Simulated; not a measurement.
## How many bands does the GW gap of Te2Pd (1T monolayer) need?

Wanted: a G0W0 gap for Te2Pd (1T monolayer) that is converged in bands and cutoff, or an estimate of the limit.

Program: an electronic-structure code. Level of theory: G0W0 on PBEsol, plane waves, PAW. Results are calculated unless marked as measured.

## Step 1: The structure

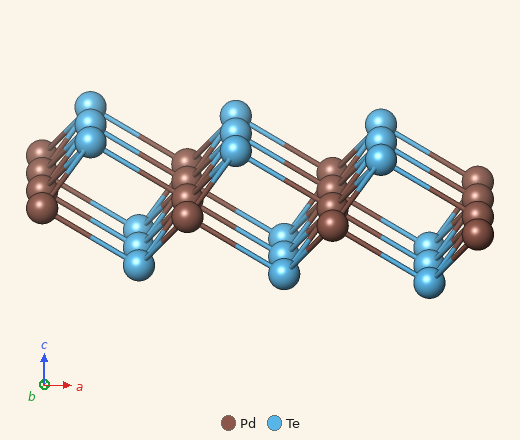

The starting structure, seen nearly edge on (palladium brown, tellurium blue). 3×3×1 cells are drawn. Some periodic images of atoms are drawn too.

The cell holds 3 atoms: 1 Pd and 2 Te. Its edges and angles: a = 3.971 Å, b = 3.971 Å, c = 28.600 Å, α = 90.0°, β = 90.0°, γ = 120.0°. Vacuum lies along c.

Coordinates:

```cif
data_structure
_symmetry_space_group_name_H-M 'P 1'
_symmetry_Int_Tables_number 1
_cell_length_a 3.9710
_cell_length_b 3.9710
_cell_length_c 28.6000
_cell_angle_alpha 90.000
_cell_angle_beta 90.000
_cell_angle_gamma 120.000
_cell_volume 390.58
loop_
_atom_site_label
_atom_site_type_symbol
_atom_site_fract_x
_atom_site_fract_y
_atom_site_fract_z
_atom_site_occupancy
Pd1 Pd 0.00000 0.00000 0.50000 1
Te2 Te 0.33333 0.66667 0.54757 1
Te3 Te 0.66667 0.33333 0.45243 1
```

The structure was relaxed with PBEsol. The runs that relaxed it are not among those shown. Spin-orbit coupling is left out unless a step names it. The default PAW set here is soft_2. Its files were made with PBE. The Coulomb interaction is cut off across the vacuum.

## Step 2: 85 empty bands, screening to 21 eV

G0W0 replaces the xc potential by the self-energy, built once from these orbitals. Only a window of levels is corrected, while the sums run over the empty bands that the input names.

input.yaml reads:

```yaml
crystal:
  lattice:
    - [3.9710432562, 0.0, 0.0]
    - [-1.9855216281, 3.4390243394, 0.0]
    - [0.0, 0.0, 28.6]
  atoms:
    - { symbol: Pd, position: [0.0, 0.0, 0.5] }
    - { symbol: Te, position: [0.3333333333, 0.6666666667, 0.5475690904] }
    - { symbol: Te, position: [0.6666666667, 0.3333333333, 0.4524309096] }
  periodic: [true, true, false]
kpoints:
  mp_grid: { grid: [6, 6, 1] }
hamiltonian:
  xc: pbesol
scf:
  occupations: { method: fixed }
gw:
  n_empty_bands: 85
  ecut_chi: 21.0
  qp_bands: [v2, c2]
  qp_kpoints: band_edges
  screening: { model: contour_deformation }
```

On the command line:

```sh
> dft run input.yaml --threads 4 --pin off --max-ram 13824MiB --backend cpu --events-out ev --progress --plain --runs-dir out
```

Numbers of over 12 decimals in the logs are rounded to 6 here.

What it wrote:

```text
Engine: dft, aarch64-unknown-linux-gnu
Pseudopotentials: kind: paw
Pseudopotential: Pd, paw, valence charge 18, recommended cutoff 420 eV (normal), Pd.paw
Pseudopotential: Te, paw, valence charge 16, recommended cutoff 420 eV (normal), Te.paw
Functional definition: PBEsol
  exchange = pbesol_x
  correlation = pbesol_c
Crystal: 3 atoms, lattice volume = 390.576 Å³
Basis set: ecut = 420 eV, 7715 PW (Γ)
Bands: 30, of which v1, the nominal top of the filled ones, is band 25 counted from 1 (24 counted from 0)
Symmetry: 12 space group operations
Space group: P-3m1 (ITA 164), of the structure as read, at distance tolerance 7.3e-5 Å
k-points: 7 of 36
Non-local potential: Pd, projectors of the file, l = 0: 2, l = 1: 2, l = 2: 2, l = 3: 1
Non-local potential: Te, projectors of the file, l = 0: 2, l = 1: 2, l = 2: 2, l = 3: 2
PAW form: soft (Blöchl's): semilocal exchange-correlation on the pseudo side does not see the compensation charge
PAW frozen core: Pd, regenerated for the run's functional, and the local potential with it (the file was generated under x = pbe(κ = 0.804, μ = 0.219515), c = pbe(β = 0.066725))
PAW frozen core: Te, regenerated for the run's functional, and the local potential with it (the file was generated under x = pbe(κ = 0.804, μ = 0.219515), c = pbe(β = 0.066725))
PAW one-centre angular grid: Pd, 590 points (default); XC on 64 Gauss nodes
PAW one-centre angular grid: Te, 590 points (default); XC on 64 Gauss nodes
Initial density: superposition of atomic densities (neutral atoms: chi_scale 0, normalization atom), corrected by the library's trained network
Initial wavefunctions: pseudopotential atomic-orbital guess
Functional: x = pbesol(κ = 0.804, μ = 0.123457), c = pbesol(β = 0.046)
SCF iter   1: F=—  HF=-20710.303671 eV  |F-HF|=—  |Δ(HF+E_count)|=         —  Δρ=4.23e-3  dr2=8.88e-2  ethr=1.77e-3  ⟨swp⟩=6.4  Hψ=1044  notcnv=0  defer=21
preconditioner: auto → Resta (q_TF=auto, 1.937 Å⁻¹)  ε∞=2.1  [insulator: Δε(μ)=0.533 eV  Ē_g=8.355 eV  n_scr=46 (ndim 8)  ℏωp=8.8 eV  f_vac=0.765  ε∞_Penn≈2.1  vacuum switching on, ρ_ref=5.1e-3 e/Å³]
SCF iter   2: F=—  HF=-20710.304451 eV  |F-HF|=—  |Δ(HF+E_count)|=   7.80e-4  Δρ=4.57e-3  dr2=1.30e-1  ethr=1.78e-4  ⟨swp⟩=3.9  Hψ=553  notcnv=0  defer=21
SCF iter   3: F=—  HF=-20710.284062 eV  |F-HF|=—  |Δ(HF+E_count)|=   2.04e-2  Δρ=6.50e-4  dr2=1.91e-3  ethr=1.78e-4  ⟨swp⟩=2.6  Hψ=290  notcnv=0  defer=21
SCF iter   4: F=—  HF=-20710.284090 eV  |F-HF|=—  |Δ(HF+E_count)|=   2.76e-5  Δρ=1.51e-4  dr2=1.22e-4  ethr=3.81e-6  ⟨swp⟩=3.0  Hψ=473  notcnv=0  defer=21
SCF iter   5: F=—  HF=-20710.284091 eV  |F-HF|=—  |Δ(HF+E_count)|=   1.32e-6  Δρ=5.41e-5  dr2=2.04e-5  ethr=2.44e-7  ⟨swp⟩=4.6  Hψ=526  notcnv=0  defer=21
SCF iter   6: F=—  HF=-20710.284093 eV  |F-HF|=—  |Δ(HF+E_count)|=   2.17e-6  Δρ=1.21e-5  dr2=6.36e-7  ethr=4.08e-8  ⟨swp⟩=3.0  Hψ=318  notcnv=0  defer=21
SCF iter   7: F=-20710.284094 eV  HF=-20710.284094 eV  |F-HF|=1.63e-8  |Δ(HF+E_count)|=   8.72e-7  Δρ=3.72e-6  dr2=9.08e-8  ethr=2.00e-10  ⟨swp⟩=21.9  Hψ=1304  notcnv=0
SCF 1 converged in 7 iterations: F = -20710.284094 eV  dr2 = 9.08e-8
  greatest PAW one-centre occupation: 0.999 electrons in one spin orbital (limit 2), on the Pd atom at site 0 (counted from 0), in its partial waves of l = 0
NSCF: frozen V_eff on 7 k-points
G₀W₀ screening: q 1/7
[... further progress lines ...]
SCF converged after 7 iterations
Free energy (F): -20710.284094 eV
Harris-Foulkes:  -20710.284094 eV  (|F-HF|=1.63e-8)
Internal energy: -20710.284094 eV  (E = F + TS)
E sigma→0 (E₀):  -20710.284094 eV
Fermi energy:    -4.634955 eV
--- Per-component energies (eV) ---
  E_band       = -1556.228086
  E_kinetic    = 875.823377
  E_local      = -100417.234019  (includes V_loc(G=0)·N_el)
  E_nonlocal   = -397.558764
  E_hartree    = 49946.402604
  E_xc         = -414.735264
  E_vxc        = -419.896136  (∫ρ·V_xc dr)
  E_paw        = -12854.198405  (= ΣΔE_a)
  E_vpaw       = -1090.103463  (= ΣTr[D̂ρ^β])
  E_aug_tail   = -0.000177  (compensation charges beyond the density's cutoff)
  E_ewald      = 42550.164399
  E_core_change = 1.052154  (= ΣΔE_core)
  E_smearing   = -0.000000  (= −TS)
  E_closure    = 0.000000  (closes the sum)
  Σ components = -20710.284094   (vs F -20710.284094, Δ=0.00e0)
--- Band table (eV; the first three rows and the last of 7) ---
  k-point 0: bands = [... 21 lower, -6.7003, -5.3734, -4.6350, -4.6350, -2.8772, -2.8772, -0.6860 (-0.6883°), -0.6617, ... 1 higher]
  k-point 1: bands = [... 21 lower, -7.0172, -5.7169, -5.0755, -4.9642, -4.1631, -3.0586, -0.2408 (-0.2441°), -0.1244, ... 1 higher]
  k-point 2: bands = [... 21 lower, -7.5281, -7.0034, -6.1243, -5.8009, -3.9228, -3.1040, -0.8022, 0.4249, ... 1 higher]
  k-point 6: bands = [... 21 lower, -8.0892, -7.2261, -6.7515, -6.7515, -4.0554, -4.0554, 0.3886, 1.8626, ... 1 higher]
  ° read free of the cell's end (the report's vacuum.weakly_bound_levels)
--- G₀W₀: contour deformation, 7 samples at zero and on the imaginary axis and 1 off it, 36 q-points, 85 empty bands' worth ---
  eigenvalues of the whole cell's RPA ε∞ on this k-mesh (on a slab, of 1 + 4πα/V) = 1.1835, 12.8424, 12.8424; static W/v taken at q = 0 is 0.272821
  bands read: the sum over 110 bands ends inside a degenerate multiplet in 1 slot, whose members it reads at an even weight; the widest, k=6: bands 110 to 111 (counted from 1) at 1/2 each
  gw.qp_kpoints: band_edges: 6 of 7 stored k-points solved, in 1 pass; an edge of the gap read off the rows below is read off those points alone
    valence top: of the k-points left out ik 3 came nearest to being solved in a further pass, in band 25 (counted from 1, as in the quasiparticle table): it holds the edge there only if its correction is more favourable than any solved in that band by at least 1.746 eV; those differ by 0.342 eV
    conduction bottom: of the k-points left out ik 3 came nearest to being solved in a further pass, in band 26 (counted from 1, as in the quasiparticle table): it holds the edge there only if its correction is more favourable than any solved in that band by at least 0.572 eV; those differ by 0.126 eV
    ik  band        ε_KS         Σx   Σc(E_QP)       V_xc       Z   E_QP_lin       E_QP  E_QP is
     0    24     -4.6350   -15.8407     1.1735   -15.2066  0.6662    -4.1114    -4.0955  root
     0    25     -4.6350   -15.8407     1.1735   -15.2066  0.6662    -4.1114    -4.0955  root
     0    26     -2.8772   -16.6884    -2.3505   -19.7898  0.6635    -2.0400    -2.1264  root
     0    27     -2.8772   -16.6884    -2.3505   -19.7898  0.6635    -2.0400    -2.1264  root
     1    24     -5.0755   -17.5484     1.6879   -16.3263  0.6692    -4.6159    -4.6097  root
     1    25     -4.9642   -14.1993     1.1928   -13.3419  0.6513    -4.6370    -4.6288  root
     1    26     -4.1631   -15.7177    -1.8516   -18.2490  0.6670    -3.4292    -3.4834  root
     1    27     -3.0586   -15.3562    -2.5439   -18.6410  0.6461    -2.2482    -2.3176  root
     2    24     -6.1243   -18.3147     2.3185   -16.3761  0.6482    -5.7560    -5.7444  root
     2    25     -5.8009   -17.0397     1.8207   -15.5381  0.6435    -5.4872    -5.4819  root
     2    26     -3.9228   -15.0250    -2.0567   -17.7136  0.6520    -3.2329    -3.2910  root
     2    27     -3.1040   -15.1642    -2.6444   -18.5333  0.6447    -2.3149    -2.3794  root
     4    24     -6.3458   -21.6268     2.7877   -19.1377  0.6475    -6.0549    -6.0472  root
     4    25     -5.0723   -16.0804     1.5062   -14.9551  0.6535    -4.7022    -4.6913  root
     4    26     -4.0669   -14.4182    -2.2159   -17.2721  0.6595    -3.3777    -3.4288  root
     4    27     -3.7540   -14.6701    -2.2844   -17.6340  0.6469    -3.0114    -3.0746  root
     5    24     -6.7781   -20.9710     3.1762   -18.0454  0.6275    -6.5312    -6.5275  root
     5    25     -6.0615   -18.3656     2.3352   -16.3304  0.6457    -5.7672    -5.7614  root
     5    26     -4.0767   -14.6188    -2.1967   -17.4406  0.6574    -3.4038    -3.4516  root
     5    27     -3.5334   -14.8517    -2.6646   -18.1922  0.6325    -2.8005    -2.8574  root
     6    24     -6.7515   -24.4460     3.7461   -20.8973  0.6279    -6.5603    -6.5540  root
     6    25     -6.7515   -24.4460     3.7461   -20.8973  0.6279    -6.5603    -6.5540  root
     6    26     -4.0554   -14.2011    -2.3794   -17.2229  0.6525    -3.3609    -3.4130  root
     6    27     -4.0554   -14.2011    -2.3794   -17.2229  0.6525    -3.3609    -3.4130  root
```

It took 21 s on 4 threads of Arm Neoverse V1, shared host; peak memory 0.81 GiB; 77 s of CPU time.

Numbers from this step:

| Item | Value |
| --- | --- |
| bands summed | 110 |
| plane waves in the screening matrix | 99 |
| q-points in the mesh | 36 |
| G0W0 gap on the mesh | 0.6121 eV |
| k of the valence top | 0, 0, 0 |
| k of the conduction bottom | 0, 0.1667, 0 |
| starting gap on the mesh | 0.4718 eV |
| Z at the valence top | 0.6662 |
| Z at the conduction bottom | 0.6670 |
| least direct G0W0 gap on the computed points | 1.126 eV |

The gap on the mesh goes from 0.47 eV to 0.61 eV, a correction of +0.14 eV. Between the two edge states, bare exchange in place of the xc potential would open the gap by 3.17 eV, and correlation takes back 3.03 eV.

## Step 3: 241 empty bands, screening to 42 eV

Another rung: the empty bands reach about as high as the screening cutoff, so the two stay in balance.

input.yaml, as its differences from that of step 2:

```diff
@@ -17,4 +17,4 @@
 gw:
-  n_empty_bands: 85
-  ecut_chi: 21.0
+  n_empty_bands: 241
+  ecut_chi: 42.0
   qp_bands: [v2, c2]
```

What it wrote:

```text
[...]
Crystal: 3 atoms, lattice volume = 390.576 Å³
Basis set: ecut = 420 eV, 7715 PW (Γ)
Bands: 30, of which v1, the nominal top of the filled ones, is band 25 counted from 1 (24 counted from 0)
Symmetry: 12 space group operations
[...]
k-points: 7 of 36
[...]
SCF iter   1: F=—  HF=-20710.303671 eV  |F-HF|=—  |Δ(HF+E_count)|=         —  Δρ=4.23e-3  dr2=8.88e-2  ethr=1.77e-3  ⟨swp⟩=6.4  Hψ=1044  notcnv=0  defer=21
[...]
SCF iter   7: F=-20710.284094 eV  HF=-20710.284094 eV  |F-HF|=1.63e-8  |Δ(HF+E_count)|=   8.72e-7  Δρ=3.72e-6  dr2=9.08e-8  ethr=2.00e-10  ⟨swp⟩=21.9  Hψ=1304  notcnv=0
SCF 1 converged in 7 iterations: F = -20710.284094 eV  dr2 = 9.08e-8
[...]
NSCF: frozen V_eff on 7 k-points
G₀W₀ screening: q 1/7
[... further progress lines ...]
SCF converged after 7 iterations
Free energy (F): -20710.284094 eV
[...]
Internal energy: -20710.284094 eV  (E = F + TS)
E sigma→0 (E₀):  -20710.284094 eV
Fermi energy:    -4.634955 eV
[...]
--- Band table (eV; the first three rows and the last of 7) ---
  k-point 0: bands = [... 21 lower, -6.7003, -5.3734, -4.6350, -4.6350, -2.8772, -2.8772, -0.6860 (-0.6883°), -0.6617, ... 1 higher]
  k-point 1: bands = [... 21 lower, -7.0172, -5.7169, -5.0755, -4.9642, -4.1631, -3.0586, -0.2408 (-0.2441°), -0.1244, ... 1 higher]
  k-point 2: bands = [... 21 lower, -7.5281, -7.0034, -6.1243, -5.8009, -3.9228, -3.1040, -0.8022, 0.4249, ... 1 higher]
  k-point 6: bands = [... 21 lower, -8.0892, -7.2261, -6.7515, -6.7515, -4.0554, -4.0554, 0.3886, 1.8626, ... 1 higher]
  ° read free of the cell's end (the report's vacuum.weakly_bound_levels)
[...]
`?` marks the rows in doubt; gw_qp.tsv's column doubts and the gw_qp event give each row's grounds
[...]
0    24     -4.6350   -15.8407     0.8593   -15.2066  0.6604    -4.4130    -4.4098  root
     0    25     -4.6350   -15.8407     0.8593   -15.2066  0.6604    -4.4130    -4.4098  root
     0    26     -2.8772   -16.6884    -2.4795   -19.7898  0.6524    -2.2104    -2.2555  root
     0    27     -2.8772   -16.6884    -2.4795   -19.7898  0.6524    -2.2104    -2.2555  root
     1    24     -5.0755   -17.5484     1.4355   -16.3263  0.6690    -4.8576    -4.8621  root
     1    25     -4.9642   -14.1993     0.9440   -13.3419  0.6456    -4.8783    -4.8776  root
     1    26     -4.1631   -15.7177    -1.9835   -18.2490  0.6602    -3.5770    -3.6153  root
     1    27     -3.0586   -15.3562    -2.6998   -18.6410  0.6315    -2.4481    -2.4735  root
[...]
5    26     -4.0767   -14.6188    -2.3130   -17.4406  0.6507    -3.5385    -3.5678  root ?
[...]
6    24     -6.7515   -24.4460     3.7318   -20.8973  0.6166    -6.5731    -6.5684  root
     6    25     -6.7515   -24.4460     3.7318   -20.8973  0.6166    -6.5731    -6.5684  root
     6    26     -4.0554   -14.2011    -2.5076   -17.2229  0.6455    -3.5152    -3.5412  root
     6    27     -4.0554   -14.2011    -2.5076   -17.2229  0.6455    -3.5152    -3.5412  root
```

The job ended after 56 s (4 threads; peak memory 1.7 GiB).

Numbers from this step:

- bands summed: 266
- plane waves in the screening matrix: 235
- q-points in the mesh: 36
- G0W0 gap on the mesh: 0.7945 eV
- k of the valence top: 0, 0, 0
- k of the conduction bottom: 0, 0.1667, 0
- starting gap on the mesh: 0.4718 eV
- Z at the valence top: 0.6604
- Z at the conduction bottom: 0.6602
- least direct G0W0 gap on the computed points: 1.247 eV

Against the run with 6×6×1 mesh, 85 empty bands, screening to 21 eV, the gap moves by +0.18 eV.

## Step 4: 519 empty bands, screening to 70 eV

input.yaml, as its differences from that of step 3:

```diff
@@ -16,5 +16,6 @@
   occupations: { method: fixed }
+  convergence: { dr2_threshold: 1.0e-10 }
 gw:
-  n_empty_bands: 241
-  ecut_chi: 42.0
+  n_empty_bands: 519
+  ecut_chi: 70.0
   qp_bands: [v2, c2]
```

What it wrote:

```text
[...]
Crystal: 3 atoms, lattice volume = 390.576 Å³
Basis set: ecut = 420 eV, 7715 PW (Γ)
Bands: 30, of which v1, the nominal top of the filled ones, is band 25 counted from 1 (24 counted from 0)
Symmetry: 12 space group operations
[...]
k-points: 7 of 36
[...]
4    27     -3.7536   -14.6702    -2.6517   -17.6341  0.6349    -3.4303    -3.4413  root ?
[...]
6    24     -6.7510   -24.4463     3.5418   -20.8976  0.6139    -6.7580    -6.7580  root
     6    25     -6.7510   -24.4463     3.5418   -20.8976  0.6139    -6.7580    -6.7580  root
     6    26     -4.0550   -14.2012    -2.7128   -17.2230  0.6413    -3.7342    -3.7459  root
     6    27     -4.0550   -14.2012    -2.7128   -17.2230  0.6413    -3.7342    -3.7459  root
[key lines of the parts left out:]
SCF converged after 10 iterations
Free energy (F): -20710.284094 eV
Fermi energy:    -4.634485 eV
```

The job ended after 3.7 min (4 threads; peak memory 3.6 GiB; 14 min of CPU time).

This step gave:

| Property | Result |
| --- | --- |
| bands summed | 544 |
| plane waves in the screening matrix | 537 |
| G0W0 gap on the mesh | 0.8750 eV |
| k of the valence top | 0, 0, 0 |
| k of the conduction bottom | 0, 0.1667, 0 |
| starting gap on the mesh | 0.4718 eV |
| least direct G0W0 gap on the computed points | 1.276 eV |

Against the run with 6×6×1 mesh, 241 empty bands, screening to 42 eV, the gap moves by +0.08 eV.

## Step 5: 954 empty bands, screening to 105 eV

input.yaml, as its differences from that of step 4:

```diff
@@ -16,6 +16,5 @@
   occupations: { method: fixed }
-  convergence: { dr2_threshold: 1.0e-10 }
 gw:
-  n_empty_bands: 519
-  ecut_chi: 70.0
+  n_empty_bands: 954
+  ecut_chi: 105.0
   qp_bands: [v2, c2]
```

What it wrote:

```text
[...]
Crystal: 3 atoms, lattice volume = 390.576 Å³
Basis set: ecut = 420 eV, 7715 PW (Γ)
Bands: 30, of which v1, the nominal top of the filled ones, is band 25 counted from 1 (24 counted from 0)
Symmetry: 12 space group operations
[...]
k-points: 7 of 36
[...]
1    27     -3.0586   -15.3562    -3.1026   -18.6410  0.6274    -2.8747    -2.8764  root
[...]
6    24     -6.7515   -24.4460     3.4120   -20.8973  0.6131    -6.8904    -6.8882  root
     6    25     -6.7515   -24.4460     3.4120   -20.8973  0.6131    -6.8904    -6.8882  root
     6    26     -4.0554   -14.2011    -2.8424   -17.2229  0.6398    -3.8727    -3.8760  root
     6    27     -4.0554   -14.2011    -2.8424   -17.2229  0.6398    -3.8727    -3.8760  root
[key lines of the parts left out:]
SCF converged after 7 iterations
Free energy (F): -20710.284094 eV
Fermi energy:    -4.634955 eV
```

Run time: 14 min. Hardware: 4 threads; peak memory 7.6 GiB.

This step gave:

| Quantity | Value |
| --- | --- |
| bands summed | 979 |
| plane waves in the screening matrix | 989 |
| G0W0 gap on the mesh | 0.9082 eV |
| k of the valence top | 0, 0, 0 |
| k of the conduction bottom | 0, 0.1667, 0 |
| starting gap on the mesh | 0.4718 eV |
| least direct G0W0 gap on the computed points | 1.273 eV |

Against the run with 6×6×1 mesh, 519 empty bands, screening to 70 eV, the gap moves by +0.03 eV.

(Part 1 of 2 ends here.)

[Paths, hosts, dates, memory and timing lines, banners, echoed tables and standing remarks are left out of the program output.]

[Logs are printed without paths, hosts, clocks, repeated set-up lines and the standing remarks that a program may print on its own settings, such as how far it seeks lower states.]

[Runs of the session that timed out or met a known fault of the program may be left out.]

[Cells called generated may have been cut or substituted from an entry of the Crystallography Open Database or the Materials Project.]

[Hosts, paths, dates, database ids (printed as entryN), source tags and the programs' standing remarks are cut or masked in the printed files.]
